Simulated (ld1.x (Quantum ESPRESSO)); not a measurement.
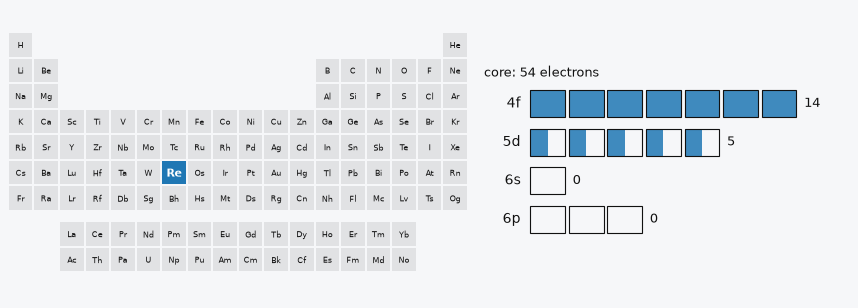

Left, the place of rhenium in the periodic table; right, the valence shells of the reference configuration: a box for each of the 2l + 1 orbitals, shaded by the share of the shell that is filled, with the electron count at the right.

# Pseudopotential generation: Re (part 1 of 2)

System: rhenium (Re, Z = 75), core [Xe], reference valence 4f14 5d5 6s0 6p0 (an ion of charge +2), valence charge 21.
Method: RRKJ potential, PBE, scalar-relativistic, made with ld1.x (Quantum ESPRESSO) 7.5.

**Input file**
```
 &input
   title='Re', zed=75., rel=1, dft='PBE', iswitch=3,
   config='[Xe] 4f14 5d5 6s0 6p0',
   nld=4, rlderiv=3.50, eminld=-6.0, emaxld=5.0, deld=0.02
 /
 &inputp
   pseudotype=2, tm=.false., rho0=0.02, lloc=1,
   nlcc=.true., new_core_ps=.true., rcore=0.80,
   file_pseudopw='Re.UPF', file_wfcaegen='ae.wfc', file_wfcncgen='nc.wfc', file_beta='beta', file_chi='chi'
 /
4
6S  1  0   0.00   0.00  1.95  1.95  0.0
5D  3  2   5.00   0.00  1.90  1.90  0.0
4F  4  3  14.00   0.00  0.80  0.80  0.0
6P  2  1   0.00   0.00  3.20  3.20  0.0
 &test
   configts(1)='4f14 5d5 6s0 6p0'
 /
```

Launched with:
```bash
ld1.x < Re.in > Re.out
```

**The program's output**
```
     Program LD1 v.7.5
     --------------------------- All-electron run ----------------------------

     Re
     scalar relativistic calculation

     atomic number is 75.00
     dft =PBE   lsd =0 sic =0 latt =0  beta=0.20 tr2=1.0E-14
     Exchange-correlation= PBE
                           (   1   4   3   4   0   0   0)
     mesh =1275 r(mesh) = 100.23444 a.u. xmin = -7.00 dx = 0.01250
     1 Ry =  13.60569312 eV, c = 137.03599908

     n l     nl                  e(Ry)          e(Ha)          e(eV)
     1 0     1S 1( 2.00)     -5268.7079     -2634.3540    -71684.4235
     2 0     2S 1( 2.00)      -914.4894      -457.2447    -12442.2620
     2 1     2P 1( 6.00)      -798.1198      -399.0599    -10858.9732
     3 0     3S 1( 2.00)      -212.6607      -106.3303     -2893.3956
     3 1     3P 1( 6.00)      -178.3532       -89.1766     -2426.6188
     4 0     4S 1( 2.00)       -45.3474       -22.6737      -616.9822
     4 1     4P 1( 6.00)       -34.0966       -17.0483      -463.9073
     3 2     3D 1(10.00)      -139.4925       -69.7462     -1897.8917
     5 0     5S 1( 2.00)        -7.4872        -3.7436      -101.8691
     5 1     5P 1( 6.00)        -4.6787        -2.3393       -63.6565
     4 2     4D 1(10.00)       -19.9881        -9.9941      -271.9522
     4 3     4F 1(14.00)        -4.3307        -2.1654       -58.9227
     5 2     5D 1( 5.00)        -1.5740        -0.7870       -21.4160
     6 0     6S 1( 0.00)        -1.4750        -0.7375       -20.0680
     6 1     6P 1( 0.00)        -0.9843        -0.4922       -13.3923

     final scf error:  5.3E-15 reached in  26 iterations

     Etot =  -33382.584513 Ry,  -16691.292256 Ha, -454193.200530 eV

     Ekin =   36898.369321 Ry,   18449.184660 Ha,  502027.889714 eV
     Encl =  -82554.975602 Ry,  -41277.487801 Ha,-1123217.663814 eV
     Eh   =   12933.961247 Ry,    6466.980623 Ha,  175975.507589 eV
     Exc  =    -659.939478 Ry,    -329.969739 Ha,   -8978.934018 eV

     normalization and overlap integrals

     s(1S/1S) =  1.000000  <r> =   0.0180  <r2> =    0.0004  r(max) =   0.0112
     s(2S/2S) =  1.000000  <r> =   0.0762  <r2> =    0.0069  r(max) =   0.0644
     s(2P/2P) =  1.000000  <r> =   0.0683  <r2> =    0.0057  r(max) =   0.0527
     s(3S/3S) =  1.000000  <r> =   0.1974  <r2> =    0.0446  r(max) =   0.1818
     s(3P/3P) =  1.000000  <r> =   0.1979  <r2> =    0.0454  r(max) =   0.1795
     s(4S/4S) =  1.000000  <r> =   0.4405  <r2> =    0.2190  r(max) =   0.4148
     s(4P/4P) =  1.000000  <r> =   0.4686  <r2> =    0.2497  r(max) =   0.4306
     s(3D/3D) =  1.000000  <r> =   0.1792  <r2> =    0.0376  r(max) =   0.1470
     s(5S/5S) =  1.000000  <r> =   1.0360  <r2> =    1.2055  r(max) =   0.9347
     s(5P/5P) =  1.000000  <r> =   1.2066  <r2> =    1.6486  r(max) =   1.0592
     s(4D/4D) =  1.000000  <r> =   0.4999  <r2> =    0.2895  r(max) =   0.4415
     s(4F/4F) =  1.000000  <r> =   0.5805  <r2> =    0.4192  r(max) =   0.4148
     s(5D/5D) =  1.000000  <r> =   1.7815  <r2> =    3.7263  r(max) =   1.4120
     s(6S/6S) =  1.000000  <r> =   2.7090  <r2> =    8.2262  r(max) =   2.3869
     s(6P/6P) =  1.000000  <r> =   3.4097  <r2> =   13.0373  r(max) =   3.0268

     ------------------------ End of All-electron run ------------------------

     --------------------- Generating NC pseudopotential ---------------------

      Generating local pot.: lloc=1, matching radius rcloc =   3.2000

      Computing core charge for nlcc:

       r > 0.80 : true rho core
      Core charge pseudized with two Bessel functions
      Integrated core pseudo-charge :  21.35

      Wfc   6S  rcut= 1.930  Estimated cut-off energy=       31.63 Ry
      Using 4 Bessel functions for this wfc, rho(0) = 0.020
     l=   0 Node at 0.00001216
     l=   0 Node at 0.00001231
     l=   0 Node at 0.00001247
     l=   0 Node at 0.00001262
     l=   0 Node at 0.00001278
     l=   0 Node at 0.00001294
     l=   0 Node at 0.00001311
     l=   0 Node at 0.00001327
     l=   0 Node at 0.00001344
     l=   0 Node at 0.00001361
     l=   0 Node at 0.00001378
     l=   0 Node at 0.00001395
     l=   0 Node at 0.00001413
     l=   0 Node at 0.00001430
     l=   0 Node at 0.00001448
     l=   0 Node at 0.00001467
     l=   0 Node at 0.00001485
     l=   0 Node at 0.00001504
     l=   0 Node at 0.00001523
     l=   0 Node at 0.00001542
     l=   0 Node at 0.00001561
     l=   0 Node at 0.00001581
     l=   0 Node at 0.00001601
     l=   0 Node at 0.00001621
     l=   0 Node at 0.00001641
     l=   0 Node at 0.00001662
     l=   0 Node at 0.00001683
     l=   0 Node at 0.00001704
     l=   0 Node at 0.00001725
     l=   0 Node at 0.00001747
     l=   0 Node at 0.00001769
     l=   0 Node at 0.00001791
     l=   0 Node at 0.00001814
     l=   0 Node at 0.00001837
     l=   0 Node at 0.00001860
     l=   0 Node at 0.00001883
     l=   0 Node at 0.00001907
     l=   0 Node at 0.00001931
     l=   0 Node at 0.00001955
     l=   0 Node at 0.00001980
     l=   0 Node at 0.00002005
     l=   0 Node at 0.00002030
     l=   0 Node at 0.00002055
     l=   0 Node at 0.00002081
     l=   0 Node at 0.00002107
     l=   0 Node at 0.00002134
     l=   0 Node at 0.00002161
     l=   0 Node at 0.00002188
     l=   0 Node at 0.00002215
     l=   0 Node at 0.00002243
     l=   0 Node at 0.00002271
     l=   0 Node at 0.00002300
     l=   0 Node at 0.00002329
     l=   0 Node at 0.00002358
     l=   0 Node at 0.00002388
     l=   0 Node at 0.00002418
     l=   0 Node at 0.00002448
     l=   0 Node at 0.00002479
     l=   0 Node at 0.00002510
     l=   0 Node at 0.00002542
     l=   0 Node at 0.00002574
     l=   0 Node at 0.00002606
     l=   0 Node at 0.00002639
     l=   0 Node at 0.00002672
     l=   0 Node at 0.00002706
     l=   0 Node at 0.00002740
     l=   0 Node at 0.00002774
     l=   0 Node at 0.00002809
     l=   0 Node at 0.00002845
     l=   0 Node at 0.00002880
     l=   0 Node at 0.00002917
     l=   0 Node at 0.00002953
     l=   0 Node at 0.00002990
     l=   0 Node at 0.00003028
     l=   0 Node at 0.00003066
     l=   0 Node at 0.00003105
     l=   0 Node at 0.00003144
     l=   0 Node at 0.00003183
     l=   0 Node at 0.00003223
     l=   0 Node at 0.00003264
     l=   0 Node at 0.00003305
     l=   0 Node at 0.00003347
     l=   0 Node at 0.00003389
     l=   0 Node at 0.00003431
     l=   0 Node at 0.00003474
     l=   0 Node at 0.00003518
     l=   0 Node at 0.00003562
     l=   0 Node at 0.00003607
     l=   0 Node at 0.00003653
     l=   0 Node at 0.00003699
     l=   0 Node at 0.00003745
     l=   0 Node at 0.00003792
     l=   0 Node at 0.00003840
     l=   0 Node at 0.00003888
     l=   0 Node at 0.00003937
     l=   0 Node at 0.00003987
     l=   0 Node at 0.00004037
     l=   0 Node at 0.00004088
     l=   0 Node at 0.00004139
     l=   0 Node at 0.00004191
     l=   0 Node at 0.00004244
     l=   0 Node at 0.00004297
     l=   0 Node at 0.00004351
     l=   0 Node at 0.00004406
     l=   0 Node at 0.00004461
     l=   0 Node at 0.00004517
     l=   0 Node at 0.00004574
     l=   0 Node at 0.00004632
     l=   0 Node at 0.00004690
     l=   0 Node at 0.00004749
     l=   0 Node at 0.00004809
     l=   0 Node at 0.00004869
     l=   0 Node at 0.00004930
     l=   0 Node at 0.00004993
     l=   0 Node at 0.00005055
     l=   0 Node at 0.00005119
     l=   0 Node at 0.00005183
     l=   0 Node at 0.00005248
     l=   0 Node at 0.00005314
     l=   0 Node at 0.00005381
     l=   0 Node at 0.00005449
     l=   0 Node at 0.00005518
     l=   0 Node at 0.00005587
     l=   0 Node at 0.00005657
     l=   0 Node at 0.00005728
     l=   0 Node at 0.00005800
     l=   0 Node at 0.00005873
     l=   0 Node at 0.00005947
     l=   0 Node at 0.00006022
     l=   0 Node at 0.00006098
     l=   0 Node at 0.00006175
     l=   0 Node at 0.00006252
     l=   0 Node at 0.00006331
     l=   0 Node at 0.00006411
     l=   0 Node at 0.00006491
     l=   0 Node at 0.00006573
     l=   0 Node at 0.00006655
     l=   0 Node at 0.00006739
     l=   0 Node at 0.00006824
     l=   0 Node at 0.00006910
     l=   0 Node at 0.00006997
     l=   0 Node at 0.00007085
     l=   0 Node at 0.00007174
     l=   0 Node at 0.00007264
     l=   0 Node at 0.00007355
     l=   0 Node at 0.00007448
     l=   0 Node at 0.00007542
     l=   0 Node at 0.00007636
     l=   0 Node at 0.00007733
     l=   0 Node at 0.00007830
     l=   0 Node at 0.00007928
     l=   0 Node at 0.00008028
     l=   0 Node at 0.00008129
     l=   0 Node at 0.00008231
     l=   0 Node at 0.00008335
     l=   0 Node at 0.00008440
     l=   0 Node at 0.00008546
     l=   0 Node at 0.00008653
     l=   0 Node at 0.00008762
     l=   0 Node at 0.00008872
     l=   0 Node at 0.00008984
     l=   0 Node at 0.00009097
     l=   0 Node at 0.00009211
     l=   0 Node at 0.00009327
     l=   0 Node at 0.00009445
     l=   0 Node at 0.00009563
     l=   0 Node at 0.00009684
     l=   0 Node at 0.00009805
     l=   0 Node at 0.00009929
     l=   0 Node at 0.00010054
     l=   0 Node at 0.00010180
     l=   0 Node at 0.00010308
     l=   0 Node at 0.00010438
     l=   0 Node at 0.00010569
     l=   0 Node at 0.00010702
     l=   0 Node at 0.00010837
     l=   0 Node at 0.00010973
     l=   0 Node at 0.00011111
     l=   0 Node at 0.00011251
     l=   0 Node at 0.00011392
     l=   0 Node at 0.00011536
     l=   0 Node at 0.00011681
     l=   0 Node at 0.00011828
     l=   0 Node at 0.00011976
     l=   0 Node at 0.00012127
     l=   0 Node at 0.00012280
     l=   0 Node at 0.00012434
     l=   0 Node at 0.00012590
     l=   0 Node at 0.00012749
     l=   0 Node at 0.00012909
     l=   0 Node at 0.00013072
     l=   0 Node at 0.00013236
     l=   0 Node at 0.00013402
     l=   0 Node at 0.00013571
     l=   0 Node at 0.00013742
     l=   0 Node at 0.00013915
     l=   0 Node at 0.00014090
     l=   0 Node at 0.00014267
     l=   0 Node at 0.00014446
     l=   0 Node at 0.00014628
     l=   0 Node at 0.00014812
     l=   0 Node at 0.00014998
     l=   0 Node at 0.00015187
     l=   0 Node at 0.00015378
     l=   0 Node at 0.00015571
     l=   0 Node at 0.00015767
     l=   0 Node at 0.00015966
     l=   0 Node at 0.00016166
     l=   0 Node at 0.00016370
     l=   0 Node at 0.00016576
     l=   0 Node at 0.00016784
     l=   0 Node at 0.00016995
     l=   0 Node at 0.00017209
     l=   0 Node at 0.00017426
     l=   0 Node at 0.00017645
     l=   0 Node at 0.00017867
     l=   0 Node at 0.00018091
     l=   0 Node at 0.00018319
     l=   0 Node at 0.00018549
     l=   0 Node at 0.00018783
     l=   0 Node at 0.00019019
     l=   0 Node at 0.00019258
     l=   0 Node at 0.00019500
     l=   0 Node at 0.00019746
     l=   0 Node at 0.00019994
     l=   0 Node at 0.00020246
     l=   0 Node at 0.00020500
     l=   0 Node at 0.00020758
     l=   0 Node at 0.00021019
     l=   0 Node at 0.00021284
     l=   0 Node at 0.00021551
     l=   0 Node at 0.00021822
     l=   0 Node at 0.00022097
     l=   0 Node at 0.00022375
     l=   0 Node at 0.00022656
     l=   0 Node at 0.00022941
     l=   0 Node at 0.00023230
     l=   0 Node at 0.00023522
     l=   0 Node at 0.00023818
     l=   0 Node at 0.00024117
     l=   0 Node at 0.00024421
     l=   0 Node at 0.00024728
     l=   0 Node at 0.00025039
     l=   0 Node at 0.00025354
     l=   0 Node at 0.00025673
     l=   0 Node at 0.00025996
     l=   0 Node at 0.00026323
     l=   0 Node at 0.00026654
     l=   0 Node at 0.00026989
     l=   0 Node at 0.00027329
     l=   0 Node at 0.00027672
     l=   0 Node at 0.00028021
     l=   0 Node at 0.00028373
     l=   0 Node at 0.00028730
     l=   0 Node at 0.00029091
     l=   0 Node at 0.00029457
     l=   0 Node at 0.00029828
     l=   0 Node at 0.00030203
     l=   0 Node at 0.00030583
     l=   0 Node at 0.00030967
     l=   0 Node at 0.00031357
     l=   0 Node at 0.00031751
     l=   0 Node at 0.00032151
     l=   0 Node at 0.00032555
     l=   0 Node at 0.00032965
     l=   0 Node at 0.00033379
     l=   0 Node at 0.00033799
     l=   0 Node at 0.00034224
     l=   0 Node at 0.00034655
     l=   0 Node at 0.00035091
     l=   0 Node at 0.00035532
     l=   0 Node at 0.00035979
     l=   0 Node at 0.00036432
     l=   0 Node at 0.00036890
     l=   0 Node at 0.00037354
     l=   0 Node at 0.00037824
     l=   0 Node at 0.00038300
     l=   0 Node at 0.00038781
     l=   0 Node at 0.00039269
     l=   0 Node at 0.00039763
     l=   0 Node at 0.00040263
     l=   0 Node at 0.00040770
     l=   0 Node at 0.00041282
     l=   0 Node at 0.00041802
     l=   0 Node at 0.00042328
     l=   0 Node at 0.00042860
     l=   0 Node at 0.00043399
     l=   0 Node at 0.00043945
     l=   0 Node at 0.00044498
     l=   0 Node at 0.00045057
     l=   0 Node at 0.00045624
     l=   0 Node at 0.00046198
     l=   0 Node at 0.00046779
     l=   0 Node at 0.00047368
     l=   0 Node at 0.00047963
     l=   0 Node at 0.00048567
     l=   0 Node at 0.00049178
     l=   0 Node at 0.00049796
     l=   0 Node at 0.00050422
     l=   0 Node at 0.00051057
     l=   0 Node at 0.00051699
     l=   0 Node at 0.00052349
     l=   0 Node at 0.00053008
     l=   0 Node at 0.00053674
     l=   0 Node at 0.00054350
     l=   0 Node at 0.00055033
     l=   0 Node at 0.00055725
     l=   0 Node at 0.00056426
     l=   0 Node at 0.00057136
     l=   0 Node at 0.00057855
     l=   0 Node at 0.00058583
     l=   0 Node at 0.00059319
     l=   0 Node at 0.00060066
     l=   0 Node at 0.00060821
     l=   0 Node at 0.00061586
     l=   0 Node at 0.00062361
     l=   0 Node at 0.00063145
     l=   0 Node at 0.00063940
     l=   0 Node at 0.00064744
     l=   0 Node at 0.00065558
     l=   0 Node at 0.00066383
     l=   0 Node at 0.00067218
     l=   0 Node at 0.00068063
     l=   0 Node at 0.00068919
     l=   0 Node at 0.00069786
     l=   0 Node at 0.00070664
     l=   0 Node at 0.00071553
     l=   0 Node at 0.00072453
     l=   0 Node at 0.00073364
     l=   0 Node at 0.00074287
     l=   0 Node at 0.00075222
     l=   0 Node at 0.00076168
     l=   0 Node at 0.00077126
     l=   0 Node at 0.00078096
     l=   0 Node at 0.00079078
     l=   0 Node at 0.00080073
     l=   0 Node at 0.00081080
     l=   0 Node at 0.00082100
     l=   0 Node at 0.00083133
     l=   0 Node at 0.00084178
     l=   0 Node at 0.00085237
     l=   0 Node at 0.00086309
     l=   0 Node at 0.00087395
     l=   0 Node at 0.00088494
     l=   0 Node at 0.00089607
     l=   0 Node at 0.00090734
     l=   0 Node at 0.00091876
     l=   0 Node at 0.00093031
     l=   0 Node at 0.00094202
     l=   0 Node at 0.00095387
     l=   0 Node at 0.00096586
     l=   0 Node at 0.00097801
     l=   0 Node at 0.00099031
     l=   0 Node at 0.00100277
     l=   0 Node at 0.00101538
     l=   0 Node at 0.00102816
     l=   0 Node at 0.00104109
     l=   0 Node at 0.00105418
     l=   0 Node at 0.00106744
     l=   0 Node at 0.00108087
     l=   0 Node at 0.00109447
     l=   0 Node at 0.00110823
     l=   0 Node at 0.00112217
     l=   0 Node at 0.00113629
     l=   0 Node at 0.00115058
     l=   0 Node at 0.00116505
     l=   0 Node at 0.00117971
     l=   0 Node at 0.00119455
     l=   0 Node at 0.00120957
     l=   0 Node at 0.00122479
     l=   0 Node at 0.00124019
     l=   0 Node at 0.00125579
     l=   0 Node at 0.00127159
     l=   0 Node at 0.00128758
     l=   0 Node at 0.00130378
     l=   0 Node at 0.00132018
     l=   0 Node at 0.00133678
     l=   0 Node at 0.00135360
     l=   0 Node at 0.00137063
     l=   0 Node at 0.00138787
     l=   0 Node at 0.00140532
     l=   0 Node at 0.00142300
     l=   0 Node at 0.00144090
     l=   0 Node at 0.00145902
     l=   0 Node at 0.00147738
     l=   0 Node at 0.00149596
     l=   0 Node at 0.00151478
     l=   0 Node at 0.00153383
     l=   0 Node at 0.00155312
     l=   0 Node at 0.00157266
     l=   0 Node at 0.00159244
     l=   0 Node at 0.00161247
     l=   0 Node at 0.00163275
     l=   0 Node at 0.00165329
     l=   0 Node at 0.00167409
     l=   0 Node at 0.00169514
     l=   0 Node at 0.00171647
     l=   0 Node at 0.00173806
     l=   0 Node at 0.00175992
     l=   0 Node at 0.00178205
     l=   0 Node at 0.00180447
     l=   0 Node at 0.00182717
     l=   0 Node at 0.00185015
     l=   0 Node at 0.00187342
     l=   0 Node at 0.00189699
     l=   0 Node at 0.00192085
     l=   0 Node at 0.00194501
     l=   0 Node at 0.00196948
     l=   0 Node at 0.00199425
     l=   0 Node at 0.00201933
     l=   0 Node at 0.00204473
     l=   0 Node at 0.00207045
     l=   0 Node at 0.00209650
     l=   0 Node at 0.00212287
     l=   0 Node at 0.00214957
     l=   0 Node at 0.00217661
     l=   0 Node at 0.00220399
     l=   0 Node at 0.00223171
     l=   0 Node at 0.00225978
     l=   0 Node at 0.00228820
     l=   0 Node at 0.00231699
     l=   0 Node at 0.00234613
     l=   0 Node at 0.00237564
     l=   0 Node at 0.00240552
     l=   0 Node at 0.00243578
     l=   0 Node at 0.00246642
     l=   0 Node at 0.00249744
     l=   0 Node at 0.00252886
     l=   0 Node at 0.00256067
     l=   0 Node at 0.00259287
     l=   0 Node at 0.00262549
     l=   0 Node at 0.00265851
     l=   0 Node at 0.00269195
     l=   0 Node at 0.00272581
     l=   0 Node at 0.00276010
     l=   0 Node at 0.00279482
     l=   0 Node at 0.00282997
     l=   0 Node at 0.00286557
     l=   0 Node at 0.00290161
     l=   0 Node at 0.00293811
     l=   0 Node at 0.00297507
     l=   0 Node at 0.00301249
     l=   0 Node at 0.00305038
     l=   0 Node at 0.00308875
     l=   0 Node at 0.00312760
     l=   0 Node at 0.00316694
     l=   0 Node at 0.00320678
     l=   0 Node at 0.00324712
     l=   0 Node at 0.00328796
     l=   0 Node at 0.00332932
     l=   0 Node at 0.00337119
     l=   0 Node at 0.00341360
     l=   0 Node at 0.00345654
     l=   0 Node at 0.00350001
     l=   0 Node at 0.00354404
     l=   0 Node at 0.00358862
     l=   0 Node at 0.00363376
     l=   0 Node at 0.00367946
     l=   0 Node at 0.00372575
     l=   0 Node at 0.00377261
     l=   0 Node at 0.00382006
     l=   0 Node at 0.00386811
     l=   0 Node at 0.00391677
     l=   0 Node at 0.00396604
     l=   0 Node at 0.00401592
     l=   0 Node at 0.00406644
     l=   0 Node at 0.00411759
     l=   0 Node at 0.00416938
     l=   0 Node at 0.00422182
     l=   0 Node at 0.00427493
     l=   0 Node at 0.00432870
     l=   0 Node at 0.00438315
     l=   0 Node at 0.00443828
     l=   0 Node at 0.00449411
     l=   0 Node at 0.00455064
     l=   0 Node at 0.00460788
     l=   0 Node at 0.00466584
     l=   0 Node at 0.00472453
     l=   0 Node at 0.00478395
     l=   0 Node at 0.00484413
     l=   0 Node at 0.00490506
     l=   0 Node at 0.00496676
     l=   0 Node at 0.00502923
     l=   0 Node at 0.00509249
     l=   0 Node at 0.00515655
     l=   0 Node at 0.00522141
     l=   0 Node at 0.00528709
     l=   0 Node at 0.00535359
     l=   0 Node at 0.00542093
     l=   0 Node at 0.00548912
     l=   0 Node at 0.00555816
     l=   0 Node at 0.00562807
     l=   0 Node at 0.00569887
     l=   0 Node at 0.00577055
     l=   0 Node at 0.00584313
     l=   0 Node at 0.00591663
     l=   0 Node at 0.00599105
     l=   0 Node at 0.00606641
     l=   0 Node at 0.00614272
     l=   0 Node at 0.00621998
     l=   0 Node at 0.00629822
     l=   0 Node at 0.00637744
     l=   0 Node at 0.00645766
     l=   0 Node at 0.00653889
     l=   0 Node at 0.00662114
     l=   0 Node at 0.00670442
     l=   0 Node at 0.00678875
     l=   0 Node at 0.00687414
     l=   0 Node at 0.00696061
     l=   0 Node at 0.00704816
     l=   0 Node at 0.00713682
     l=   0 Node at 0.00722659
```

(Continued in part 2.) Outcome of the run: ended with an error.

Time and hardware: the calculation behind this lasted 0.58 s of wall time on one thread (processor not recorded).
